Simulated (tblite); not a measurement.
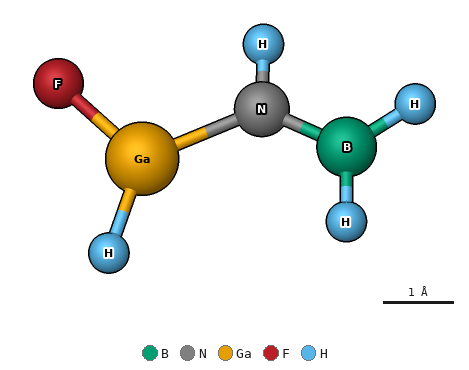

Figure 1. The structure as given in the input (ball-and-stick view, seen at a tilt). Sticks mark near contacts.

**Geometry relaxation, with input and output: GaBNH$_{4}$F**

- system: GaBNH$_{4}$F, SMILES B[NH][GaH][F]
- method: GFN1-xTB, R-SCC (tblite 0.8.0)

The geometry comes from this level: GFN2-xTB.

## The program's output
```
step      energy/Eh       max grad     grad norm
   0    -13.262886453    1.176e-02    2.530e-02
   1    -13.263404934    7.827e-03    1.672e-02
   2    -13.263912300    5.165e-03    8.287e-03
   3    -13.263982139    3.048e-03    5.503e-03
   4    -13.264023410    2.337e-03    4.203e-03
   5    -13.264053759    2.064e-03    4.556e-03
   6    -13.264098110    2.221e-03    4.883e-03
   7    -13.264130555    1.742e-03    3.715e-03
   8    -13.264144357    1.204e-03    2.129e-03
   9    -13.264150321    1.181e-03    1.666e-03
  10    -13.264155036    1.069e-03    1.788e-03
  11    -13.264161146    8.900e-04    1.985e-03
  12    -13.264167888    8.346e-04    2.002e-03
  13    -13.264174477    8.012e-04    1.773e-03
  14    -13.264179166    7.107e-04    1.384e-03
  15    -13.264181840    7.122e-04    1.122e-03
  16    -13.264183882    6.312e-04    1.144e-03
  17    -13.264186888    6.834e-04    1.470e-03
  18    -13.264191651    1.023e-03    1.917e-03
  19    -13.264198676    1.054e-03    2.123e-03
  20    -13.264204531    8.244e-04    1.635e-03
  21    -13.264207553    5.093e-04    1.038e-03
  22    -13.264209213    4.179e-04    9.441e-04
  23    -13.264210905    5.805e-04    1.102e-03
  24    -13.264213210    5.866e-04    1.240e-03
  25    -13.264215709    6.749e-04    1.187e-03
  26    -13.264218019    5.285e-04    1.127e-03
  27    -13.264220544    6.037e-04    1.309e-03
  28    -13.264224331    8.806e-04    1.694e-03
  29    -13.264229815    8.871e-04    1.925e-03
  30    -13.264235099    8.392e-04    1.514e-03
  31    -13.264237690    4.511e-04    8.203e-04
  32    -13.264238564    2.402e-04    5.974e-04
  33    -13.264239160    2.865e-04    6.114e-04
  34    -13.264239911    2.747e-04    6.258e-04
  35    -13.264240565    2.720e-04    4.788e-04
  36    -13.264240867    1.320e-04    2.655e-04
  37    -13.264240962    9.859e-05    2.021e-04
  38    -13.264241033    1.062e-04    2.175e-04
  39    -13.264241148    1.468e-04    2.666e-04
  40    -13.264241329    2.047e-04    3.161e-04
  41    -13.264241538    2.006e-04    2.914e-04
  42    -13.264241634    1.164e-04    1.687e-04
  43    -13.264241665    2.836e-05    4.971e-05
converged: True - Optimization terminated successfully.
final geometry (angstrom)
B      0.490634     1.345880    -0.332492
N      0.137977     0.276449     0.498583
Ga    -0.528193    -1.373929    -0.070874
F     -0.832780    -2.409934     1.266376
H      0.371237     1.239994    -1.523263
H      0.908433     2.359530     0.141162
H      0.262792     0.431361     1.491167
H     -0.810111    -1.869351    -1.470648
E(total): -34825.26118619 kJ/mol
  MO   occupation   energy/eV
   7     2.0000     -13.4123
   8     2.0000     -13.0023
   9     2.0000     -12.6248
  10     2.0000     -11.9490
  11     2.0000     -11.6237
  12     0.0000      -6.0282
  13     0.0000      -5.5821
  14     0.0000      -4.3543
  15     0.0000      -3.2960
dipole: 0.4705 D, components -0.0130 0.0542 -0.4672
Charges: B1=+0.2567 N2=-0.4281 Ga3=+0.5741 F4=-0.3637 H5=-0.1015 H6=-0.0999 H7=+0.2123 H8=-0.0499
```

## Trajectory as extended XYZ (Å, eV, eV/Å), 13 of the 44 frames kept, from step=0 to step=43
```
8
Properties=species:S:1:pos:R:3:forces:R:3 step=0 energy=-360.90153
B     0.5068    1.3892   -0.3438   -0.1470  -0.4325   0.2910
N     0.1402    0.2896    0.4395   -0.0405  -0.1928   0.5402
Ga   -0.5284   -1.3772   -0.0594   -0.1515  -0.3690  -0.1666
F    -0.8338   -2.4208    1.3049    0.0882   0.2776  -0.2574
H     0.3976    1.3030   -1.5085   -0.0163   0.0582  -0.6045
H     0.9097    2.3613    0.1719    0.1703   0.4148   0.1862
H     0.2412    0.3841    1.4485    0.0546   0.1718  -0.2023
H    -0.8334   -1.9293   -1.4530    0.0423   0.0718   0.2133
8
Properties=species:S:1:pos:R:3:forces:R:3 step=4 energy=-360.93246
B     0.5010    1.3727   -0.3347   -0.0187  -0.0432  -0.0207
N     0.1349    0.2735    0.4554    0.0162   0.0366   0.0622
Ga   -0.5346   -1.3921   -0.0670    0.0093   0.0307  -0.0355
F    -0.8288   -2.4052    1.2913    0.0160   0.0435  -0.0069
H     0.3973    1.3062   -1.5318    0.0072   0.0061   0.0666
H     0.9153    2.3748    0.1784   -0.0474  -0.1202  -0.0323
H     0.2468    0.3973    1.4540    0.0310   0.0725   0.0293
H    -0.8320   -1.9270   -1.4456   -0.0136  -0.0260  -0.0626
8
Properties=species:S:1:pos:R:3:forces:R:3 step=7 energy=-360.93538
B     0.4978    1.3647   -0.3357   -0.0159  -0.0538   0.0674
N     0.1344    0.2713    0.4642    0.0290   0.0672   0.0633
Ga   -0.5344   -1.3906   -0.0734    0.0190   0.0578  -0.0404
F    -0.8254   -2.3957    1.2872   -0.0021  -0.0116   0.0340
H     0.3980    1.3071   -1.5288   -0.0218  -0.0530  -0.0207
H     0.9104    2.3623    0.1758   -0.0019  -0.0079   0.0138
H     0.2527    0.4108    1.4628   -0.0056  -0.0004  -0.0896
H    -0.8334   -1.9298   -1.4521   -0.0007   0.0018  -0.0278
8
Properties=species:S:1:pos:R:3:forces:R:3 step=11 energy=-360.93621
B     0.4966    1.3613   -0.3332    0.0084   0.0280  -0.0357
N     0.1349    0.2724    0.4681   -0.0053  -0.0102  -0.0194
Ga   -0.5328   -1.3856   -0.0776   -0.0090  -0.0249   0.0107
F    -0.8244   -2.3931    1.2878    0.0085   0.0275  -0.0288
H     0.3954    1.3004   -1.5286   -0.0155  -0.0437   0.0237
H     0.9094    2.3593    0.1770    0.0024   0.0048   0.0039
H     0.2543    0.4147    1.4626    0.0025  -0.0015   0.0458
H    -0.8335   -1.9295   -1.4561    0.0081   0.0199  -0.0002
8
Properties=species:S:1:pos:R:3:forces:R:3 step=14 energy=-360.93670
B     0.4964    1.3607   -0.3333   -0.0031  -0.0090   0.0081
N     0.1351    0.2727    0.4706    0.0119   0.0267   0.0209
Ga   -0.5322   -1.3830   -0.0809   -0.0067  -0.0197   0.0131
F    -0.8226   -2.3878    1.2854    0.0021   0.0088  -0.0168
H     0.3905    1.2875   -1.5272    0.0000  -0.0010   0.0132
H     0.9094    2.3586    0.1791   -0.0046  -0.0073  -0.0365
H     0.2556    0.4175    1.4659   -0.0083  -0.0206  -0.0030
H    -0.8323   -1.9261   -1.4596    0.0088   0.0220   0.0010
8
Properties=species:S:1:pos:R:3:forces:R:3 step=18 energy=-360.93704
B     0.4959    1.3593   -0.3322   -0.0035  -0.0079  -0.0082
N     0.1358    0.2742    0.4741   -0.0205  -0.0526  -0.0063
Ga   -0.5320   -1.3824   -0.0806    0.0151   0.0417  -0.0132
F    -0.8217   -2.3851    1.2827   -0.0091  -0.0281   0.0259
H     0.3877    1.2802   -1.5246   -0.0004   0.0024  -0.0133
H     0.9092    2.3585    0.1731    0.0087   0.0244  -0.0133
H     0.2549    0.4150    1.4690    0.0042   0.0051   0.0358
H    -0.8298   -1.9197   -1.4615    0.0055   0.0150  -0.0074
8
Properties=species:S:1:pos:R:3:forces:R:3 step=22 energy=-360.93752
B     0.4940    1.3542   -0.3302    0.0011   0.0030  -0.0067
N     0.1357    0.2725    0.4823    0.0083   0.0215   0.0106
Ga   -0.5302   -1.3771   -0.0822   -0.0065  -0.0200   0.0110
F    -0.8213   -2.3833    1.2805   -0.0080  -0.0204  -0.0001
H     0.3824    1.2666   -1.5224   -0.0021  -0.0030  -0.0101
H     0.9095    2.3607    0.1606   -0.0014  -0.0045   0.0042
H     0.2544    0.4121    1.4781    0.0060   0.0147   0.0020
H    -0.8245   -1.9057   -1.4666    0.0027   0.0087  -0.0110
8
Properties=species:S:1:pos:R:3:forces:R:3 step=25 energy=-360.93770
B     0.4936    1.3533   -0.3314   -0.0009  -0.0054   0.0236
N     0.1362    0.2736    0.4854    0.0038   0.0101   0.0016
Ga   -0.5303   -1.3778   -0.0811   -0.0004  -0.0050   0.0193
F    -0.8228   -2.3872    1.2807   -0.0043  -0.0072  -0.0200
H     0.3808    1.2631   -1.5238   -0.0014  -0.0045   0.0057
H     0.9096    2.3612    0.1581   -0.0060  -0.0152  -0.0076
H     0.2555    0.4143    1.4817    0.0034   0.0147  -0.0347
H    -0.8226   -1.9005   -1.4697    0.0058   0.0127   0.0121
8
Properties=species:S:1:pos:R:3:forces:R:3 step=29 energy=-360.93808
B     0.4921    1.3491   -0.3306   -0.0061  -0.0062  -0.0435
N     0.1371    0.2753    0.4930   -0.0185  -0.0456  -0.0255
Ga   -0.5298   -1.3777   -0.0749    0.0102   0.0312  -0.0200
F    -0.8274   -2.3979    1.2755   -0.0058  -0.0143  -0.0043
H     0.3752    1.2496   -1.5231    0.0009  -0.0010   0.0173
H     0.9090    2.3603    0.1470    0.0052   0.0105   0.0150
H     0.2588    0.4219    1.4866    0.0083   0.0172   0.0265
H    -0.8150   -1.8807   -1.4736    0.0057   0.0083   0.0346
8
Properties=species:S:1:pos:R:3:forces:R:3 step=32 energy=-360.93832
B     0.4907    1.3461   -0.3320   -0.0007   0.0004  -0.0060
N     0.1369    0.2746    0.4959    0.0060   0.0123   0.0073
Ga   -0.5291   -1.3765   -0.0719    0.0027   0.0084   0.0007
F    -0.8308   -2.4058    1.2714   -0.0017  -0.0028  -0.0106
H     0.3725    1.2428   -1.5226   -0.0006   0.0002  -0.0123
H     0.9085    2.3591    0.1436   -0.0022  -0.0063   0.0031
H     0.2620    0.4298    1.4884   -0.0028  -0.0082   0.0076
H    -0.8106   -1.8700   -1.4728   -0.0007  -0.0041   0.0103
8
Properties=species:S:1:pos:R:3:forces:R:3 step=36 energy=-360.93838
B     0.4904    1.3456   -0.3331    0.0015   0.0018   0.0068
N     0.1375    0.2758    0.4974    0.0002  -0.0002   0.0012
Ga   -0.5284   -1.3747   -0.0710    0.0004   0.0010   0.0042
F    -0.8318   -2.4080    1.2689   -0.0008  -0.0011  -0.0051
H     0.3717    1.2413   -1.5240   -0.0005  -0.0012   0.0015
H     0.9081    2.3582    0.1429    0.0006   0.0032  -0.0042
H     0.2622    0.4301    1.4901    0.0008   0.0022  -0.0018
H    -0.8098   -1.8682   -1.4712   -0.0023  -0.0058  -0.0027
8
Properties=species:S:1:pos:R:3:forces:R:3 step=39 energy=-360.93839
B     0.4904    1.3454   -0.3327    0.0000   0.0005  -0.0046
N     0.1376    0.2759    0.4980    0.0004   0.0006   0.0005
Ga   -0.5283   -1.3745   -0.0705   -0.0009  -0.0006  -0.0076
F    -0.8322   -2.4087    1.2680   -0.0014  -0.0035   0.0002
H     0.3714    1.2404   -1.5238    0.0001  -0.0007   0.0045
H     0.9081    2.3584    0.1419    0.0017   0.0051  -0.0006
H     0.2625    0.4307    1.4905    0.0010   0.0016   0.0044
H    -0.8095   -1.8677   -1.4713   -0.0009  -0.0030   0.0031
8
Properties=species:S:1:pos:R:3:forces:R:3 step=43 energy=-360.93840
B     0.4906    1.3459   -0.3325   -0.0003   0.0004   0.0004
N     0.1380    0.2764    0.4986    0.0004   0.0009   0.0002
Ga   -0.5282   -1.3739   -0.0709   -0.0002  -0.0008  -0.0015
F    -0.8328   -2.4099    1.2664   -0.0002  -0.0001   0.0004
H     0.3712    1.2400   -1.5233    0.0002  -0.0001  -0.0001
H     0.9084    2.3595    0.1412   -0.0002  -0.0006  -0.0002
H     0.2628    0.4314    1.4912    0.0001  -0.0003  -0.0002
H    -0.8101   -1.8694   -1.4707    0.0002   0.0006   0.0010
```

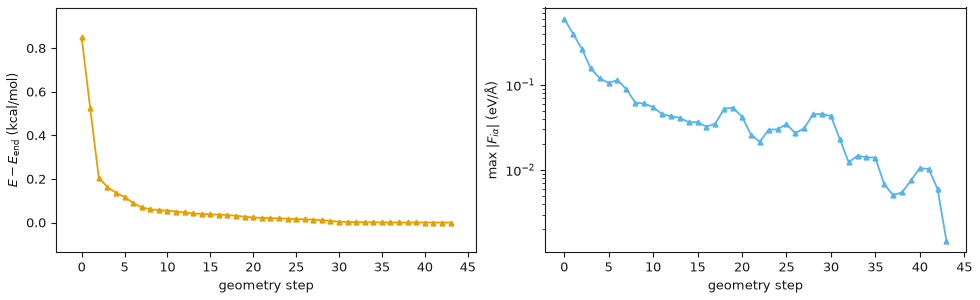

Figure 2. Progress of the relaxation, step by step (steps are counted from 0).

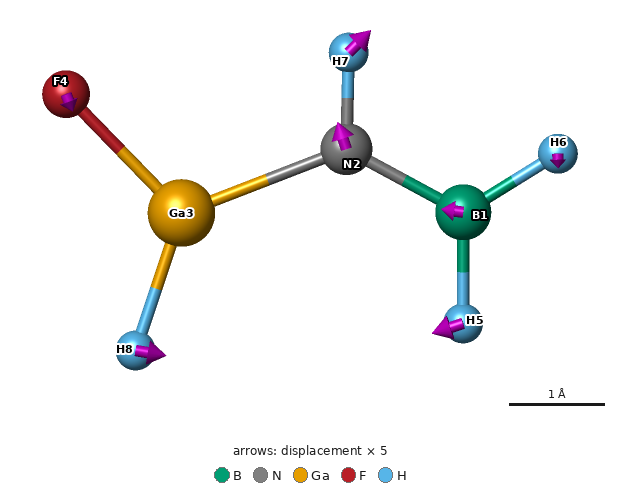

Figure 3. The starting structure with the displacements as pink arrows, magnified 5 times (ball-and-stick view, seen on its broad side). The two geometries are laid on each other by the best rigid fit. The energy falls by 0.85 kcal/mol in 43 geometry steps. Largest force component: 0.6 eV/Å at the start, 0.0015 eV/Å at the end. The largest move after the best rigid fit is that of H5, 0.070 Å. Largest moves by element: H 0.070 Å, N 0.061 Å, B 0.048 Å, F 0.040 Å, Ga 0.012 Å. Among the contacts that change: B1–H5 1.173 → 1.201 Å, Ga3–F4 1.745 → 1.719 Å, B1–H6 1.172 → 1.194 Å, Ga3–H8 1.530 → 1.511 Å. Among the angles that change: Ga3–N2–H7 112.6° → 118.5°, B1–N2–Ga3 130.3° → 125.7°. (Atoms are counted from 1 in the order of the input.)

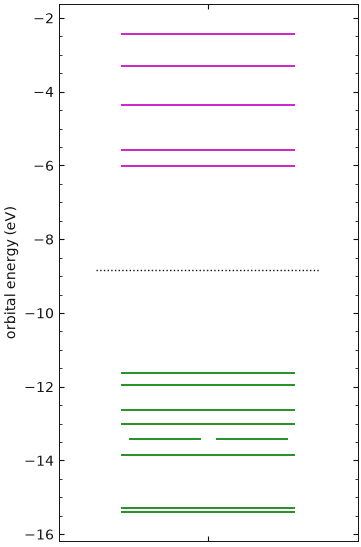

Figure 4. Orbital energies near the frontier; the dotted line parts filled from empty levels, and levels within 0.02 eV of each other stand side by side. Highest filled −11.62 eV, lowest empty −6.03 eV, 5.59 eV apart.

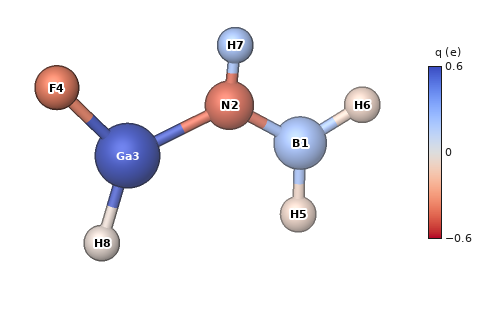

Figure 5. Mulliken charges, as the colour of each atom (ball-and-stick view, seen at a tilt; atoms are numbered from 1 in the order of the input). By element: B +0.26, N −0.43, Ga +0.57, F −0.36 and H −0.10 to +0.21 e.

The run was set up as follows.

## The input (script.py)
```python
"""GFN1-xTB geometry optimisation"""
import json
import numpy as np
from tblite.interface import Calculator
from tblite.interface import symbols_to_numbers
from scipy.optimize import minimize

symbols = list(map(str, np.loadtxt("geom.xyz", skiprows=2, usecols=0, dtype=str, ndmin=1)))
numbers = np.array(symbols_to_numbers(symbols))
positions = np.loadtxt("geom.xyz", skiprows=2, usecols=(1, 2, 3), ndmin=2) / 0.529177210903

calculator = Calculator("GFN1-xTB", numbers, positions, charge=0, uhf=0)
calculator.set("verbosity", 0)
calculator.set("accuracy", 0.01)
last, frames, energies, grads = [None], [], [], []

def fun(x):
    calculator.update(x.reshape(-1, 3))
    last[0] = calculator.singlepoint(last[0])
    return float(last[0].get('energy')), last[0].get('gradient').ravel()

def show(x):
    e, g = fun(x)
    frames.append(x.reshape(-1, 3).tolist())
    energies.append(e)
    grads.append(g.reshape(-1, 3).tolist())
    print(f"{len(energies) - 1:4d} {e:16.9f} {np.abs(g).max():12.3e} {np.linalg.norm(g):12.3e}")

print("step      energy/Eh       max grad     grad norm")
show(positions.ravel())
opt = minimize(fun, positions.ravel(), jac=True, method="BFGS", callback=show, options={"gtol": 3e-05, "maxiter": 500})
print("converged:", opt.success, "-", opt.message)
fun(opt.x)
wfn = last[0]
final = opt.x.reshape(-1, 3)
print("final geometry (angstrom)")
for s, p in zip(symbols, final * 0.529177210903):
    print(f"{s:<2} {p[0]:12.6f} {p[1]:12.6f} {p[2]:12.6f}")
print(f"E(total): {wfn.get('energy') * 2625.4996:.8f} kJ/mol")
eps = np.atleast_2d(wfn.get("orbital-energies")) * 27.211386
occ = np.atleast_2d(wfn.get("orbital-occupations"))
filled = occ.sum(axis=0) if eps.shape[0] == 1 else occ[0]
homo = np.nonzero(filled > 0.5)[0].max()
print("  MO   occupation   energy/eV")
for i in range(max(0, homo - 4), min(eps.shape[1], homo + 5)):
    print(f"{i + 1:4d} {filled[i]:10.4f} {eps[0, i]:12.4f}")
mu = wfn.get("dipole") * 2.541746
print(f"dipole: {np.linalg.norm(mu):.4f} D, components " + " ".join(f"{c:.4f}" for c in mu))
q = wfn.get("charges")
print("Charges:", " ".join(f"{s}{i + 1}={c:+.4f}" for i, (s, c) in enumerate(zip(symbols, q))))
out = {k: np.asarray(wfn.get(k)).tolist() for k in ("energy", "gradient", "charges", "dipole", "orbital-energies", "orbital-occupations")}
out.update(symbols=symbols, positions=(positions * 0.529177210903).tolist(), final=final.tolist(), frames=frames, step_energies=energies, grads=grads, success=bool(opt.success))
json.dump(out, open("results.json", "w"))
```

## File geom.xyz
```
8

B      0.506800     1.389180    -0.343780
N      0.140200     0.289630     0.439490
Ga    -0.528370    -1.377150    -0.059390
F     -0.833780    -2.420840     1.304860
H      0.397610     1.303040    -1.508520
H      0.909720     2.361340     0.171870
H      0.241200     0.384070     1.448530
H     -0.833390    -1.929270    -1.453050
```

Launched with:
```bash
python script.py
```

## Key numbers

```json
{"quantity": "outcome", "value": "converged"}
{"quantity": "total energy", "value": "−13.264242 hartree"}
{"quantity": "basis functions", "value": "29"}
{"quantity": "largest force", "value": "0.002 eV/Å"}
{"quantity": "HOMO", "value": "−11.62 eV"}
{"quantity": "LUMO", "value": "−6.03 eV"}
{"quantity": "dipole moment", "value": "0.47 D"}
{"quantity": "hardware", "value": "1 thread of Intel Xeon @ 2.50GHz (Skylake/Cascade Lake), 189 GiB of memory available, shared host"}
{"quantity": "wall time", "value": "2 s"}
{"quantity": "peak memory", "value": "0.084 GiB"}
```
